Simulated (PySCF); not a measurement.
CH5Cl2Ga2N (SMILES C=[N][GaH-]1[Cl+][GaH2-][Cl+]1)

```xyz
11

C     2.8010   -0.4174    0.0673
N     1.5583   -0.2715   -0.0327
Ga    0.2366    1.0220    0.0183
Cl   -1.3033    0.0744    1.4304
Ga   -2.5974   -0.5423   -0.3243
Cl   -1.0968    0.3987   -1.7383
H     3.2277   -1.4201   -0.0150
H     3.5245    0.3874    0.2330
H     0.1462    2.5611    0.1793
H    -2.5865   -2.0812   -0.4847
H    -3.9049    0.2917   -0.3194
```

Geometry: GFN2-xTB.

Method: PySCF, CAM-B3LYP/def2-SVPD, SCF density, gas phase.

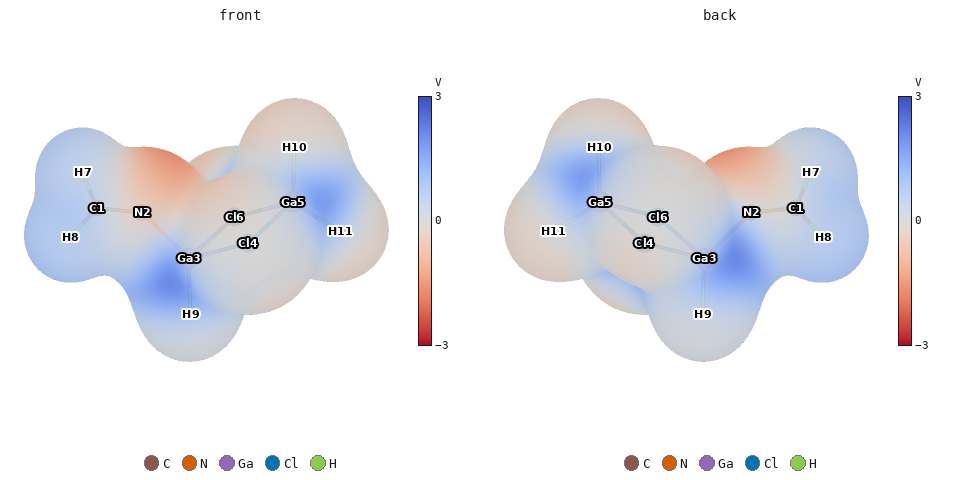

Figure 1. The molecular electrostatic potential painted on the density surface at 0.002 e/bohr³, seen from the front and from behind; red is negative and blue positive.

**Where is the surface potential most negative and most positive?**

The most negative region (about −1.5 V) lies over N2, the most positive (about +2.0 V) over Ga3. N2 is a likely acceptor of a hydrogen bond.

**How polar is the molecule by this calculation?**

Its dipole moment is 1.85 D.

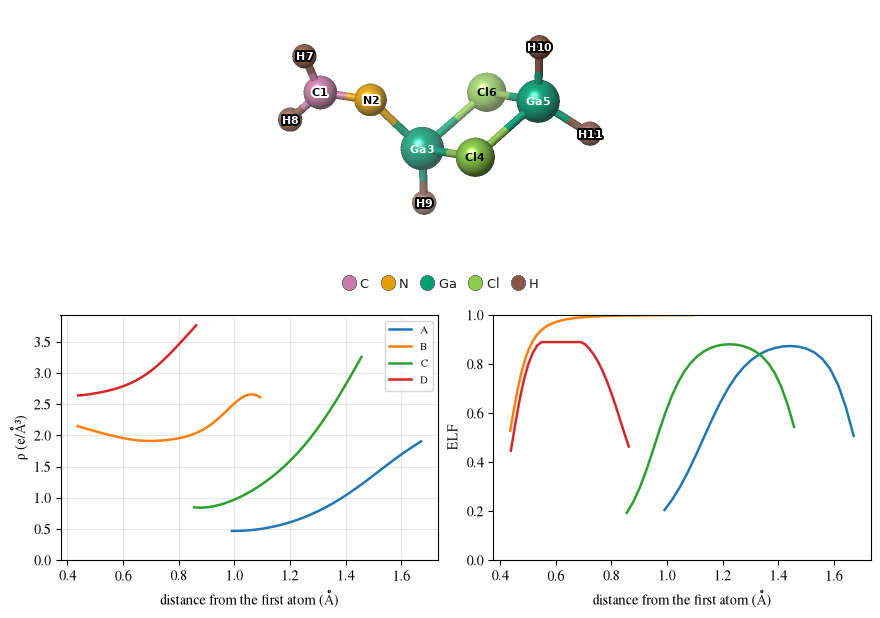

Figure 2. Electron density and ELF along straight lines between neighbouring atoms. The curves leave out the atomic cores. The structure is drawn too.

**Which curve belongs to which contact (C–H, C–N, Ga–Cl and Ga–N)? The first atom named is at distance zero.**

Curve A: Ga–Cl (2.27 Å): ρ is about 0.53 e/Å³ halfway; the ELF peaks at about 0.85 in the valence shell of Cl, 0.8 Å from its nucleus, and is about 0.50 at the midpoint. Curve B: C–H (1.09 Å): ρ at the midpoint is about 2 e/Å³; the ELF climbs to about 1 towards the hydrogen, as it does in any bond to H: an ordinary covalent bond to hydrogen. Curve C: Ga–N (1.85 Å): ρ at the midpoint is about 0.86 e/Å³; the ELF peaks at about 0.90 in the valence shell of N, 0.6 Å from its nucleus, and is about 0.35 at the midpoint. Curve D: C–N (1.26 Å): the density is about 2.8 e/Å³ at the midpoint; the ELF peaks at about 0.90 between the atoms: a short, multiple covalent bond.

Run time: the TDDFT CAM-B3LYP/def2-SVPD run behind this (11 atoms in its input) needed 73 s on one thread of Arm Neoverse V1, with a peak memory of 0.99 GiB. The host was shared, so the time is rough.
